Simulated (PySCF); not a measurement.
# Mending a NMR shielding calculation on C$_{4}$H$_{7}$N$_{3}$Si

System: C$_{4}$H$_{7}$N$_{3}$Si.
Method of the first run: GIAO PBE0/pcSseg-1 NMR shielding, non-relativistic, gas phase (PySCF 2.14.0).

The run did not end well. The geometry comes from this level: GFN2-xTB. Text and figures count atoms from 1; the logs count them from 0 in places.

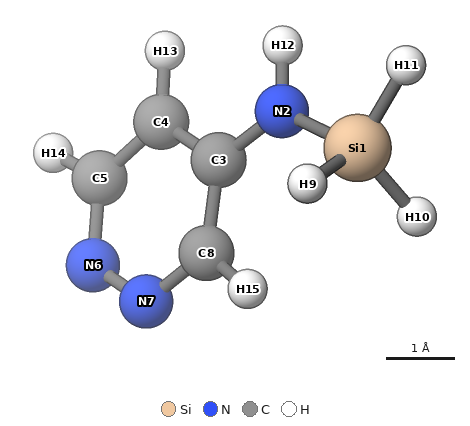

Fig. 1: The structure (ball-and-stick view, seen at a tilt; atoms are numbered from 1 in the order of the input).

Input file, the first run:
```
{"job": {"kind": "nmr", "xc": "PBE0", "basis": "pcSseg-1", "pop": true, "scf": {"max_cycle": 3, "diis": false}}, "charge": 0, "multiplicity": 1}
Si    -2.557159    -0.054230     0.072354
N     -0.966875    -0.753865    -0.047428
C      0.236048    -0.161119     0.194009
C      1.446021    -0.844000     0.071178
C      2.608873    -0.137828     0.339247
N      2.620385     1.133047     0.699758
N      1.495338     1.777396     0.817638
C      0.348823     1.186931     0.584244
H     -2.787920     0.389697     1.446646
H     -2.669959     1.060898    -0.868071
H     -3.416251    -1.175657    -0.296797
H     -0.880604    -1.721377    -0.324355
H      1.471187    -1.885125    -0.220908
H      3.579724    -0.607520     0.262969
H     -0.532045     1.800740     0.708017
```

The first line tells a small driver script what to run in PySCF; the rest is the geometry in Å.

Launched with:
```bash
OMP_NUM_THREADS=1 python <driver script> task.json out
```

Hardware: 1 CPU thread, shared host.

Output (the first run):
```
final grid: 127344 points
cycle   1  E = -609.7790571315  dE =  1.410e+00  |g| = 3.740e-01  |ddm| = 3.879e+00
cycle   2  E = -609.7794398168  dE = -3.827e-04  |g| = 3.862e-01  |ddm| = 1.111e+00
cycle   3  E = -609.7222210080  dE =  5.722e-02  |g| = 6.313e-01  |ddm| = 1.103e+00
SCF not converged, last energy = -609.7222210080
```

**What went wrong, and how is the input to be mended?**

Some settings of this run were drawn to be unusual or wrong. The run did not converge. At least one of its steps failed, so the values that rest on that step are not results.

A run of the same system that converges differs from this input as follows (lines with − go, lines with + come):
```diff
-"pop": true
-"scf": {"max_cycle": 3
-"diis": false}
```

Output (the second run):
```
coarse grid: 13496 points
cycle   1  E = -609.7374925957  dE =  1.411e+00  |g| = 3.780e-01  |ddm| = 3.879e+00
cycle   2  E = -609.7373040764  dE =  1.885e-04  |g| = 3.943e-01  |ddm| = 1.124e+00
cycle   3  E = -609.7688051674  dE = -3.150e-02  |g| = 1.366e-01  |ddm| = 6.103e-01
cycle   4  E = -609.7724776514  dE = -3.672e-03  |g| = 5.075e-02  |ddm| = 1.467e-01
cycle   5  E = -609.7730698974  dE = -5.922e-04  |g| = 1.146e-02  |ddm| = 6.707e-02
cycle   6  E = -609.7730976332  dE = -2.774e-05  |g| = 4.858e-03  |ddm| = 1.666e-02
cycle   7  E = -609.7731031972  dE = -5.564e-06  |g| = 7.322e-04  |ddm| = 4.966e-03
final grid: 127344 points
cycle   8  E = -609.8138990586  dE = -3.164e-05  |g| = 6.301e-03  |ddm| = 4.001e-02
cycle   9  E = -609.8138963969  dE =  2.662e-06  |g| = 7.361e-03  |ddm| = 1.641e-02
cycle  10  E = -609.8139081319  dE = -1.174e-05  |g| = 1.460e-03  |ddm| = 8.645e-03
cycle  11  E = -609.8139086178  dE = -4.859e-07  |g| = 3.315e-04  |ddm| = 1.634e-03
cycle  12  E = -609.8139086392  dE = -2.140e-08  |g| = 1.519e-04  |ddm| = 4.856e-04
cycle  13  E = -609.8139086445  dE = -5.258e-09  |g| = 3.281e-05  |ddm| = 1.692e-04
cycle  14  E = -609.8139086447  dE = -2.037e-10  |g| = 1.509e-05  |ddm| = 4.139e-05
converged SCF energy = -609.8139086447

GIAO shielding tensors (ppm)
atom      isotropic    diamagn.    paramagn.     s11        s22        s33       span
  0 Si     410.785     880.189    -469.404    374.254    401.054    457.046     82.792
  1 N      201.123     327.431    -126.308    163.043    191.966    248.359     85.316
  2 C       38.442     254.750    -216.307    -58.603     11.311    162.619    221.222
  3 C       71.463     256.270    -184.807    -24.785     73.711    165.462    190.247
  4 C       32.922     248.785    -215.862    -92.465     45.829    145.403    237.867
  5 N     -157.995     322.694    -480.689   -548.293   -182.607    256.916    805.209
  6 N     -197.724     321.724    -519.447   -634.025   -210.879    251.733    885.758
  7 C       45.224     250.877    -205.653    -69.840     61.657    143.855    213.695
  8 H       26.717      29.196      -2.478     23.671     24.655     31.826      8.155
  9 H       26.702      29.501      -2.799     23.653     24.631     31.822      8.169
 10 H       27.087      28.795      -1.707     23.386     25.967     31.909      8.522
 11 H       28.667      35.126      -6.459     19.951     29.275     36.774     16.823
 12 H       25.215      32.898      -7.683     21.830     23.624     30.190      8.360
 13 H       22.613      28.037      -5.424     19.945     19.966     27.928      7.983
 14 H       22.631      32.196      -9.565     19.124     19.371     29.398     10.274
```

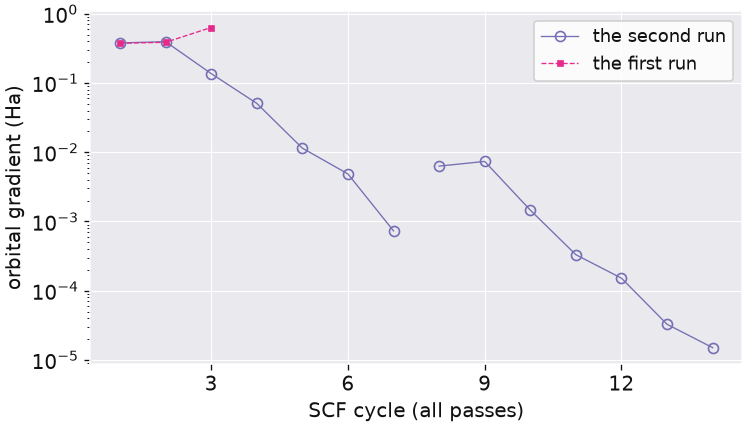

Fig. 2: Convergence of the two runs: orbital gradient against the SCF cycle. A break in a curve parts two SCF passes (coarse and final grid). The second run takes 14 cycles in all, and the first run stops after 3.

The two runs side by side:

```tsv
quantity	the first run	the second run
outcome	not converged	converged
total energy (hartree)	–	−609.813909
HOMO (eV)	–	−6.43
LUMO (eV)	–	−0.99
dipole moment (D)	–	5.79
shielding of Si1 (ppm)	–	410.8
shielding of N2 (ppm)	–	201.1
shielding of C3 (ppm)	–	38.4
shielding of C4 (ppm)	–	71.5
shielding of C5 (ppm)	–	32.9
shielding of N6 (ppm)	–	−158.0
shielding of N7 (ppm)	–	−197.7
SCF iterations	–	14
basis functions	–	178
wall time (shared host)	5.1 s	21 s
```

Hardware for the timed runs behind this: one thread of AMD EPYC 7B13. The machines were shared with other jobs.
